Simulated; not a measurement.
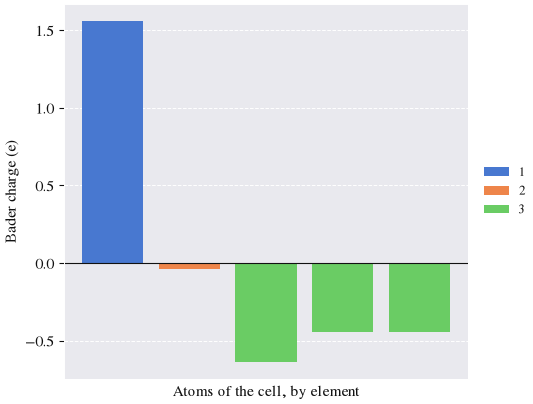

Bader charges of the atoms (positive: electrons lost).

The material is CeBRh₃, space group P4mm, 5 atoms in the cell, a structure borrowed from another compound.

Level of theory: DFT with r2SCAN, PAW plane waves, no spin polarisation, 6×6×5 k mesh, 500 eV cutoff.

Q: Which number is which element?

A: 1 is Ce; 2 is B; 3 is Rh. The Bader charges are Ce +1.56 e, B −0.04 e and Rh from −0.64 to −0.44 e.

The structure was built from a prototype or by substitution, so it need not be a known phase. The atoms aren't at rest in this cell (largest force 0.6 eV/Å), so the relaxed material can differ. The cell is at −7 GPa in this functional.

The run behind this (5 atoms in its input) took 1.7 min on one thread (processor not recorded). The program was a development build.
